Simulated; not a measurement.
# Run report: RbLuO$_{2}$, single-point calculation

System: RbLuO$_{2}$ (P4/mmm, 4 atoms in the cell).
Method: DFT, r2SCAN+rVV10, plane waves, PAW, no spin polarisation.

The structure was built on a prototype by a generator; it need not be a known phase. The geometry comes from this level: r2scan-rvv10.

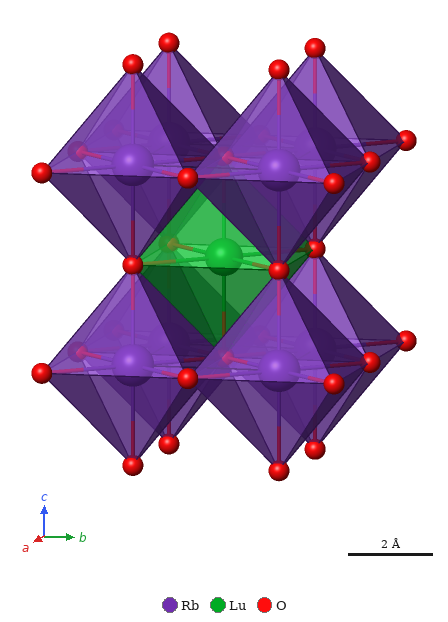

Figure 1. The structure (polyhedral view of the cell of the calculation, seen slightly off an axis; polyhedra are completed across the faces of the cell). An atom can appear more than once, as a periodic image.

## Key numbers

| quantity | value |
| --- | --- |
| outcome | converged |
| space group (tolerance 0.01 Å) | P4/mmm (123) |
| electrons treated | 46 |
| free energy | −19156.9223 eV |
| Fermi energy | 11.186 eV |
| band gap | 0.48 eV |
| pressure | −0.01 GPa |
| largest force (length of the vector) | under 0.001 eV/Å |
| hardware | 2 threads of Arm Neoverse V1, 24 GiB of memory available, shared host |
| wall time | 15 s (CPU time 29 s) |
| peak memory | 0.59 GiB |

## Input file
```yaml
crystal:
  lattice:
    - [3.6222608162, 0.0, 0.0]
    - [0.0, 3.6222608162, 0.0]
    - [0.0, 0.0, 4.8769305072]
  atoms:
    - { symbol: Rb, position: [0.0, 0.0, 0.0] }
    - { symbol: Lu, position: [0.5, 0.5, 0.5] }
    - { symbol: O, position: [0.0, 0.0, 0.5] }
    - { symbol: O, position: [0.5, 0.5, 0.0] }
kpoints:
  mp_grid: { grid: [8, 8, 6] }
  band_path:
    path:
      - [0.0, 0.0, 0.0]
      - [0.0, 0.5, 0.0]
      - [0.5, 0.5, 0.0]
      - [0.0, 0.0, 0.5]
      - [0.0, 0.5, 0.5]
      - [0.5, 0.5, 0.5]
    npoints: 1
hamiltonian:
  xc: r2scan
  dispersion: rvv10
scf:
  occupations: { method: fermi_dirac, width: 0.03 }
  n_extra_bands: 5
output:
  forces: true
  stress: true
  eigenvalues: true
  write_density: true
  write_potential: true
  elf: true
  volumetric_format: npy
```

Launch command:
```bash
dft run input.yaml --threads 2 --pin off --max-ram 2211MiB --backend cpu --events-out ev --progress --plain --runs-dir out
```

## The program's output
```
scf.n_extra_bands = 5 over 23 filled bands (N_el = 46.0): the run solves 28 bands
Engine: dft, aarch64-unknown-linux-gnu
Pseudopotentials: kind: paw
Pseudopotential: Rb, paw, valence charge 9, recommended cutoff 500 eV (meta_gga), Rb.paw
Pseudopotential: Lu, paw, valence charge 25, recommended cutoff 500 eV (meta_gga), Lu.paw
Pseudopotential: O, paw, valence charge 6, recommended cutoff 500 eV (meta_gga), O.paw
Functional definition: r2SCAN+rVV10
  parameter k0 = 0.174
  parameter k1 = 0.065
  parameter a1 = 4.9479
  exchange = r2scan_x(k0 = k0, k1 = k1, a1 = a1)
  correlation = r2scan_c + rvv10(11.95, 0.0093)
Crystal: 4 atoms, lattice volume = 63.989 Å³
Basis set: ecut = 500 eV, 1625 PW (Γ), exchange–correlation on 120×120×160 points (64 copies of the dense FFT grid, shifted against one another)
Bands: 28, of which v1, the nominal top of the filled ones, is band 23 counted from 1 (22 counted from 0)
Symmetry: 16 space group operations
Space group: P4/mmm (ITA 123), of the structure as read, at distance tolerance 4.0e-5 Å
k-points: 60 of 384
Non-local potential: Rb, projectors of the file, l = 0: 3, l = 1: 2, l = 2: 2
Non-local potential: Lu, projectors of the file, l = 0: 3, l = 1: 2, l = 2: 2, l = 3: 3
Non-local potential: O, projectors of the file, l = 0: 2, l = 1: 2, l = 2: 1
PAW form: soft (Blöchl's): semilocal exchange-correlation on the pseudo side does not see the compensation charge
rVV10 density: all electrons in the spheres
PAW frozen core: Rb, regenerated for the run's functional (the file was generated under x = pbe(κ = 0.804, μ = 0.2195149727645171), c = pbe(β = 0.06672455060314922))
PAW frozen core: Lu, regenerated for the run's functional (the file was generated under x = pbe(κ = 0.804, μ = 0.2195149727645171), c = pbe(β = 0.06672455060314922))
PAW frozen core: O, regenerated for the run's functional (the file was generated under x = pbe(κ = 0.804, μ = 0.2195149727645171), c = pbe(β = 0.06672455060314922))
PAW one-centre angular grid: Rb, 302 points (default); XC on 160 Gauss nodes
PAW one-centre angular grid: Lu, 974 points (default); XC on 160 Gauss nodes
PAW one-centre angular grid: O, 302 points (default); XC on 160 Gauss nodes
Initial density: superposition of atomic densities (neutral atoms: chi_scale 0, normalization atom), corrected by the library's trained network
Initial wavefunctions: pseudopotential atomic-orbital guess
Functional: x = r2scan, c = r2scan + rvv10(b = 11.95, C = 0.0093); τ floored in thin density (d = 2e-4 eV/Å³)
SCF iter   1: F=—  HF=-19156.866710 eV  |F-HF|=—  |Δ(HF+E_count)|=         —  Δρ=9.84e-3  dr2=7.69e-2  dr2_τ=1.06e-1  ethr=1.77e-3  ⟨swp⟩=6.2  Hψ=7284  notcnv=0
preconditioner: auto → Resta (q_TF=auto, 2.582 Å⁻¹)  ε∞=5.3  [insulator: Δε(μ)=0.832 eV  Ē_g=14.774 eV  σ=0.030 eV  W_gap=1.00  n_scr=20 (ndim 8)  ℏωp=30.8 eV  f_vac=0.009  D(μ)=0.00/eV (n_scr^D=0)  ε∞_Penn≈5.3]
SCF iter   2: F=—  HF=-19156.931834 eV  |F-HF|=—  |Δ(HF+E_count)|=   6.51e-2  Δρ=6.40e-3  dr2=2.32e-2  dr2_τ=3.99e-3  ethr=1.67e-4  ⟨swp⟩=2.8  Hψ=3844  notcnv=0  defer=55
SCF iter   3: F=—  HF=-19156.924681 eV  |F-HF|=—  |Δ(HF+E_count)|=   7.15e-3  Δρ=4.05e-3  dr2=9.53e-3  dr2_τ=6.45e-4  ethr=5.04e-5  ⟨swp⟩=2.0  Hψ=3229  notcnv=0  defer=55
SCF iter   4: F=—  HF=-19156.923093 eV  |F-HF|=—  |Δ(HF+E_count)|=   1.59e-3  Δρ=1.72e-3  dr2=3.78e-3  dr2_τ=2.25e-4  ethr=2.07e-5  ⟨swp⟩=2.0  Hψ=3172  notcnv=0  defer=53
SCF iter   5: F=—  HF=-19156.922304 eV  |F-HF|=—  |Δ(HF+E_count)|=   7.89e-4  Δρ=4.93e-4  dr2=2.36e-4  dr2_τ=1.10e-5  ethr=8.22e-6  ⟨swp⟩=2.0  Hψ=2528  notcnv=0  defer=53
SCF iter   6: F=—  HF=-19156.922302 eV  |F-HF|=—  |Δ(HF+E_count)|=   2.13e-6  Δρ=4.52e-4  dr2=1.64e-4  dr2_τ=1.28e-5  ethr=5.13e-7  ⟨swp⟩=2.0  Hψ=3003  notcnv=0  defer=53
SCF iter   7: F=—  HF=-19156.922274 eV  |F-HF|=—  |Δ(HF+E_count)|=   2.71e-5  Δρ=1.92e-4  dr2=2.41e-5  dr2_τ=1.56e-6  ethr=3.56e-7  ⟨swp⟩=2.0  Hψ=2314  notcnv=0  defer=53
SCF iter   8: F=—  HF=-19156.922278 eV  |F-HF|=—  |Δ(HF+E_count)|=   3.64e-6  Δρ=3.77e-5  dr2=9.68e-7  dr2_τ=7.93e-8  ethr=5.23e-8  ⟨swp⟩=2.3  Hψ=2409  notcnv=0  defer=53
SCF iter   9: F=—  HF=-19156.922278 eV  |F-HF|=—  |Δ(HF+E_count)|=   2.52e-7  Δρ=1.49e-5  dr2=1.47e-7  dr2_τ=1.93e-8  ethr=2.10e-9  ⟨swp⟩=2.0  Hψ=2985  notcnv=0  defer=53
SCF iter  10: F=-19156.922278 eV  HF=-19156.922278 eV  |F-HF|=1.25e-9  |Δ(HF+E_count)|=   2.13e-8  Δρ=2.35e-6  dr2=2.91e-9  dr2_τ=1.42e-9  ethr=2.17e-10  ⟨swp⟩=13.3  Hψ=12792  notcnv=0
SCF 1 converged in 10 iterations: F = -19156.922278 eV  dr2 = 2.91e-9
  greatest PAW one-centre occupation: 0.996 electrons in one spin orbital (limit 2), on the Lu atom at site 1 (counted from 0), in its partial waves of l = 3
```

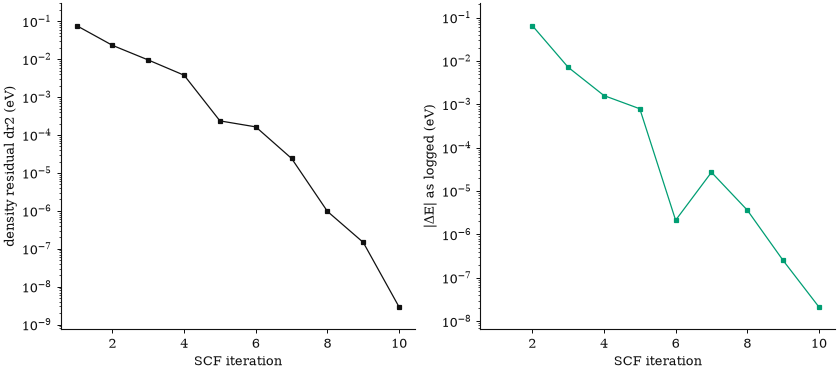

Figure 2. Convergence of the self-consistent field: density residual dr2 and size of the energy change against the SCF iteration. The residual falls at every step.

```
NSCF: frozen V_eff on 6 k-points
SCF converged after 10 iterations
Free energy (F): -19156.922278 eV
Harris-Foulkes:  -19156.922278 eV  (|F-HF|=1.25e-9)
Internal energy: -19156.922276 eV  (E = F + TS)
E sigma→0 (E₀):  -19156.922277 eV
Entropy (-TS):   -0.000002 eV (-0.000 meV/atom)
Fermi energy:    11.185507 eV
--- Per-component energies (eV) ---
  E_band       = -67.742136
  E_kinetic    = 964.640792
  E_local      = -8136.812721  (includes V_loc(G=0)·N_el)
  E_nonlocal   = 838.146307
  E_hartree    = 3314.265265
  E_xc         = -483.765735
  E_vxc        = -656.777016  (∫ρ·V_xc dr)
  E_paw        = -10335.735903  (= ΣΔE_a)
  E_vpaw       = 256.864448  (= ΣTr[D̂ρ^β])
  E_aug_tail   = 0.001521  (compensation charges beyond the density's cutoff)
  E_vtau       = 37.664417  (kinetic-family band-sum trace: ∫τ·v_τ [+ j·A + Jᵃ·Aᵃ] dr)
  E_ewald      = -5318.128516
  E_core_change = 0.466714  (= ΣΔE_core)
  E_smearing   = -0.000002  (= −TS)
  E_closure    = 0.000000  (closes the sum)
  Σ components = -19156.922278   (vs F -19156.922278, Δ=0.00e0)
--- Forces (eV/Å), atoms counted from 1 ---
  atom   1  Rb    -0.00000000     0.00000000     0.00000000
  atom   2  Lu     0.00000000    -0.00000000     0.00000000
  atom   3  O     -0.00000000     0.00000000     0.00000000
  atom   4  O      0.00000000    -0.00000000     0.00000000
  max |Σ_I F_I| component: 9.82e-29 eV/Å
--- Stress (GPa, compression-positive) ---
       -0.013149       0.000000       0.000000
        0.000000      -0.013149       0.000000
        0.000000       0.000000       0.006710
  P = ⅓ Tr σ = -0.0065 GPa (-0.065 kbar)
--- Band table (eV; the first three rows and the last of 60) ---
  k-point 0: bands = ["-47.5184", "-17.5185", "-17.5185", "-17.3083", "-14.3772", "-7.8416", "-5.9281", "0.9464", "2.1866", "2.1866", "5.2748", "5.2748", "5.4041", "5.4278", "5.4387", "5.4732", "5.4732", "7.9790", "7.9790", "9.2446", "9.8318", "10.6204", "10.6204", "11.4180", "12.2338", "14.7128", "14.7128", "15.4832"]
  k-point 1: bands = ["-47.5183", "-17.5184", "-17.5184", "-17.3199", "-14.3561", "-7.9193", "-5.8748", "1.2188", "2.1921", "2.1921", "5.2722", "5.2722", "5.4037", "5.4357", "5.4386", "5.4738", "5.4738", "7.9342", "7.9342", "8.7501", "9.3334", "10.5580", "10.5580", "11.4643", "12.4981", "14.9917", "14.9917", "15.4969"]
  k-point 2: bands = ["-47.5183", "-17.5180", "-17.5180", "-17.3429", "-14.3137", "-8.0703", "-5.7644", "1.8248", "2.2033", "2.2033", "5.2667", "5.2667", "5.4029", "5.4384", "5.4576", "5.4751", "5.4751", "7.8481", "7.8481", "7.9639", "8.3679", "10.4453", "10.4453", "11.5625", "12.8175", "15.5247", "15.5971", "15.5971"]
  k-point 59: bands = ["-47.5083", "-17.6555", "-17.6555", "-17.3083", "-14.0481", "-7.9978", "-5.8604", "1.1130", "1.1130", "2.5900", "5.3640", "5.3640", "5.3939", "5.4245", "5.4245", "5.4331", "5.5195", "6.9526", "6.9526", "7.6690", "8.0074", "10.6453", "10.6453", "14.5027", "14.5027", "15.5146", "16.9450", "17.2967"]
```

## File bands.tsv
```
# k_distance	band_0	band_1	band_2	band_3	band_4	band_5	band_6	band_7	band_8	band_9	band_10	band_11	band_12	band_13	band_14	band_15	band_16	band_17	band_18	band_19	band_20	band_21	band_22	band_23	band_24	band_25	band_26	band_27
# fermi_ev = 11.185507
# lock_threshold_ev = 1e-6
# [0, 0, 0] at k_distance = 0.000000
# [0, 0.5, 0] at k_distance = 0.867302
# [0.5, 0.5, 0] at k_distance = 1.734603
# [0, 0, 0.5] at k_distance = 3.120022
# [0, 0.5, 0.5] at k_distance = 3.987323
# [0.5, 0.5, 0.5] at k_distance = 4.854625
# levels_relative_to = fermi_ev
# free_energy_ev = -19156.922278
# largest_residual_norms_ev = 2.404e-3 4.319e-3 2.776e-3 2.844e-3 1.959e-3 7.910e-3 1.926e-3 2.503e-3 2.944e-3 3.305e-3 1.771e-3 1.969e-3 1.944e-3 1.291e-3 1.367e-3 9.934e-4 1.228e-3 2.028e-3 2.954e-3 2.846e-3 3.174e-3 2.196e-3 3.427e-3 1.587e-3 1.939e-3 3.949e-3 2.645e-3 2.689e-3
0.000000	-58.703879	-28.704024	-28.704024	-28.493767	-25.562695	-19.027116	-17.113639	-10.239078	-8.998943	-8.998943	-5.910753	-5.910753	-5.781453	-5.757734	-5.746835	-5.712312	-5.712312	-3.206536	-3.206536	-1.940930	-1.353721	-0.565086	-0.565086	0.232524	1.048334	3.527280	3.527280	4.297674
0.867302	-58.698815	-28.909392	-28.682510	-28.477816	-25.371389	-18.705270	-17.560464	-10.103708	-8.986269	-8.667382	-5.831482	-5.795587	-5.770486	-5.754709	-5.742149	-5.724303	-5.717052	-5.239509	-4.246688	-2.283526	-2.138726	-1.743618	-1.475750	3.056313	3.540848	4.131654	5.386361	5.715658
1.734603	-58.693859	-28.842027	-28.842027	-28.463919	-25.284717	-18.898651	-17.276727	-10.074136	-10.074136	-9.894884	-5.821462	-5.821462	-5.766961	-5.766961	-5.752301	-5.747209	-5.738360	-3.917264	-3.917264	-1.953747	-1.264637	-0.248200	-0.248200	1.270934	1.270934	4.193389	5.486188	5.750614
3.120022	-58.703815	-28.703363	-28.703363	-28.539670	-25.477840	-19.329250	-16.892847	-9.011049	-8.976636	-8.976636	-5.921744	-5.921744	-5.783034	-5.747252	-5.712370	-5.709717	-5.709717	-3.444381	-3.439231	-3.378865	-3.378865	-0.791684	-0.791684	0.429415	1.748889	4.353315	4.753968	4.753968
3.987323	-58.698746	-28.902284	-28.681983	-28.509562	-25.341630	-18.983234	-17.320996	-8.848792	-8.734102	-8.592009	-5.831338	-5.802797	-5.795542	-5.766089	-5.747237	-5.702640	-5.700721	-5.668526	-4.463276	-3.715796	-3.538006	-2.293948	-2.016441	3.552070	4.091570	5.005219	5.811831	6.669695
4.854625	-58.693783	-28.840997	-28.840997	-28.493778	-25.233583	-19.183267	-17.045879	-10.072527	-10.072527	-8.595506	-5.821522	-5.821522	-5.791656	-5.760970	-5.760970	-5.752439	-5.665999	-4.232957	-4.232957	-3.516526	-3.178127	-0.540199	-0.540199	3.317144	3.317144	4.329049	5.759502	6.111180
```

## File rho_z.tsv
```
# z_ang	rho[e/angstrom^3]
# format = dft-planar-average/11
# lattice	3.622260816	0.000000000	0.000000000
# lattice	0.000000000	3.622260816	0.000000000
# lattice	0.000000000	0.000000000	4.876930507
# sites	4
# site	37	0.000000000	0.000000000	0.000000000
# site	71	1.811130408	1.811130408	2.438465254
# site	8	0.000000000	0.000000000	2.438465254
# site	8	1.811130408	1.811130408	0.000000000
0.000000	9.679554e-1
0.121923	9.356276e-1
0.243847	8.459242e-1
0.365770	7.168456e-1
0.487693	5.715087e-1
0.609616	4.330207e-1
0.731540	3.159671e-1
0.853463	2.254351e-1
0.975386	1.620629e-1
1.097309	1.231411e-1
1.219233	1.055185e-1
1.341156	1.087435e-1
1.463079	1.363025e-1
1.585002	2.007850e-1
1.706926	3.274495e-1
1.828849	5.530571e-1
1.950772	9.173945e-1
2.072695	1.425742e0
2.194619	1.998431e0
2.316542	2.466327e0
2.438465	2.648376e0
2.560389	2.466327e0
2.682312	1.998431e0
2.804235	1.425742e0
2.926158	9.173945e-1
3.048082	5.530571e-1
3.170005	3.274495e-1
3.291928	2.007850e-1
3.413851	1.363025e-1
3.535775	1.087435e-1
3.657698	1.055185e-1
3.779621	1.231411e-1
3.901544	1.620629e-1
4.023468	2.254351e-1
4.145391	3.159671e-1
4.267314	4.330207e-1
4.389237	5.715087e-1
4.511161	7.168456e-1
4.633084	8.459242e-1
4.755007	9.356276e-1
```

## File v_z.tsv
```
# z_ang	v_es[eV]	v_tot[eV]
# format = dft-planar-average/11
# xc	r2scan
# density_cutoff_ev	2500
# datasets	Rb=:simpson_from_first_knot:soft:shift=0	Lu=:simpson_from_first_knot:soft:shift=0	O=:simpson_from_first_knot:soft:shift=0
# lattice	3.622260816	0.000000000	0.000000000
# lattice	0.000000000	3.622260816	0.000000000
# lattice	0.000000000	0.000000000	4.876930507
# sites	4
# site	37	0.000000000	0.000000000	0.000000000
# site	71	1.811130408	1.811130408	2.438465254
# site	8	0.000000000	0.000000000	2.438465254
# site	8	1.811130408	1.811130408	0.000000000
0.000000	-5.051941e0	-1.944195e1
0.121923	-4.246539e0	-1.854651e1
0.243847	-1.996035e0	-1.596736e1
0.365770	1.237783e0	-1.214429e1
0.487693	4.838092e0	-7.652311e0
0.609616	8.179109e0	-3.238297e0
0.731540	1.050407e1	2.288595e-1
0.853463	1.163199e1	2.454790e0
0.975386	1.206968e1	4.003601e0
1.097309	1.206698e1	4.739284e0
1.219233	1.174231e1	4.473697e0
1.341156	1.112261e1	3.754230e0
1.463079	1.015763e1	2.700395e0
1.585002	8.724714e0	5.349978e-1
1.706926	6.770165e0	-2.823401e0
1.828849	4.075219e0	-6.945764e0
1.950772	9.339117e-1	-1.147163e1
2.072695	-2.050168e0	-1.569172e1
2.194619	-4.557216e0	-1.910521e1
2.316542	-6.259411e0	-2.130121e1
2.438465	-6.865248e0	-2.205684e1
2.560389	-6.259411e0	-2.130121e1
2.682312	-4.557216e0	-1.910521e1
2.804235	-2.050168e0	-1.569172e1
2.926158	9.339117e-1	-1.147163e1
3.048082	4.075219e0	-6.945764e0
3.170005	6.770165e0	-2.823401e0
3.291928	8.724714e0	5.349978e-1
3.413851	1.015763e1	2.700395e0
3.535775	1.112261e1	3.754230e0
3.657698	1.174231e1	4.473697e0
3.779621	1.206698e1	4.739284e0
3.901544	1.206968e1	4.003601e0
4.023468	1.163199e1	2.454790e0
4.145391	1.050407e1	2.288595e-1
4.267314	8.179109e0	-3.238297e0
4.389237	4.838092e0	-7.652311e0
4.511161	1.237783e0	-1.214429e1
4.633084	-1.996035e0	-1.596736e1
4.755007	-4.246539e0	-1.854651e1
```

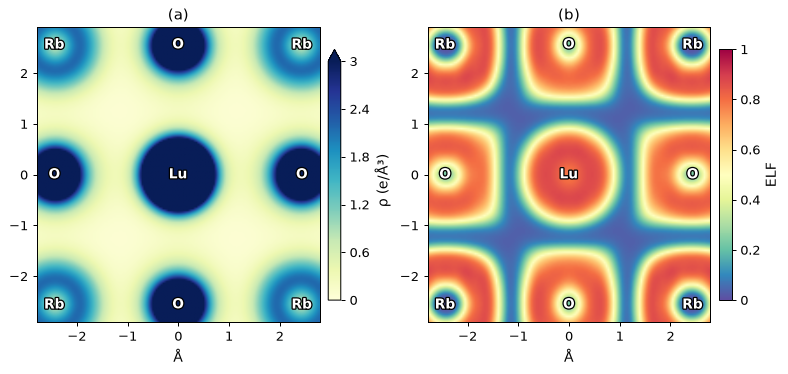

Figure 3. (a) valence charge density (pseudo); (b) ELF on the (110) plane of the conventional cell. Rb–O (2.56 Å): the density is about 0.25 e/Å³ at the midpoint; the ELF is about 0.10 at the midpoint (ionic bonding with no shared pair). Lu–O (2.56 Å): ρ is about 0.23 e/Å³ halfway; the ELF is about 0.10 at the midpoint (a largely ionic contact). Away from the nuclei the density in this plane falls to 0.06 e/Å³ at its lowest. The strong features right at Rb and Lu lie inside the PAW spheres (semicore, d or f shells) and say nothing about bonding. In a PAW calculation such maps are meaningful between the atoms, not at the nuclei.

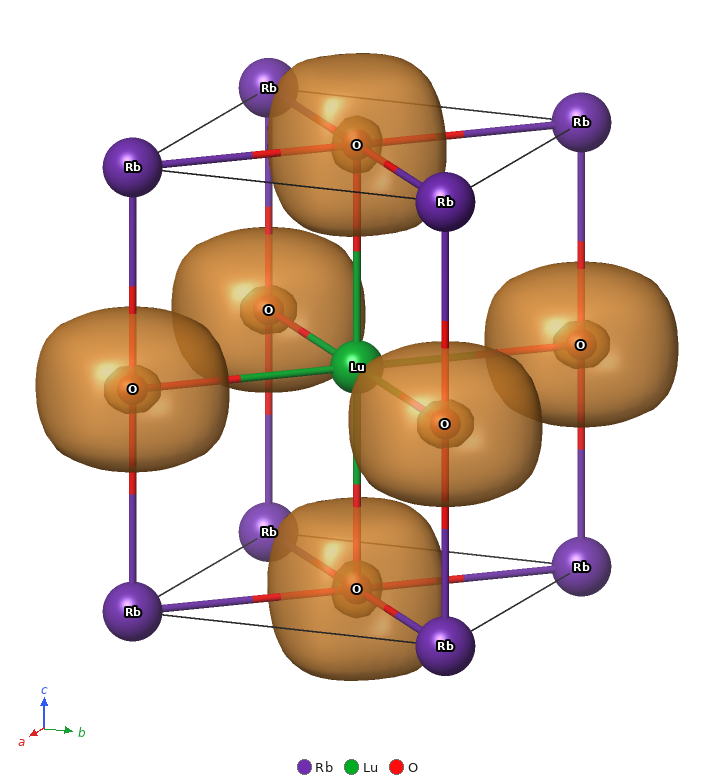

Figure 4. Isosurface of the electron localisation function at 0.6 (orange), seen slightly off an axis. Only the valence region is drawn (cores and ρ < 0.01 e/Å³ removed). Sticks mark near contacts. The outline is the cell set on symmetry axes. Along the contacts the grid gives the following. Rb–O (2.44 Å): the ELF is about 0.10 at the midpoint (ionic bonding with no shared pair).

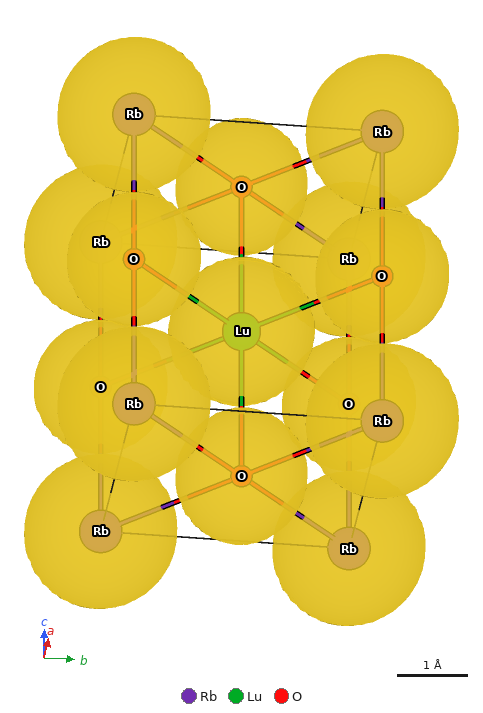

Figure 5. Isosurface of the valence charge density (pseudo) at 0.4 e/Å³ (yellow), seen at an oblique angle. Sticks mark near contacts. The outline is the cell set on symmetry axes. At this value the density breaks into separate islands; it holds about 85 % of the electrons treated as valence (semicore included). It is pinched off along the Rb–O (2.44 Å), Lu–O (2.44 Å), Rb–O (2.56 Å) and Lu–O (2.56 Å) contacts. On the grid the lowest density along these lines, outside the cores, is 0.29 e/Å³ (Rb–O, 2.44 Å), 0.31 e/Å³ (Lu–O, 2.44 Å), 0.23 e/Å³ (Rb–O, 2.56 Å) and 0.23 e/Å³ (Lu–O, 2.56 Å).
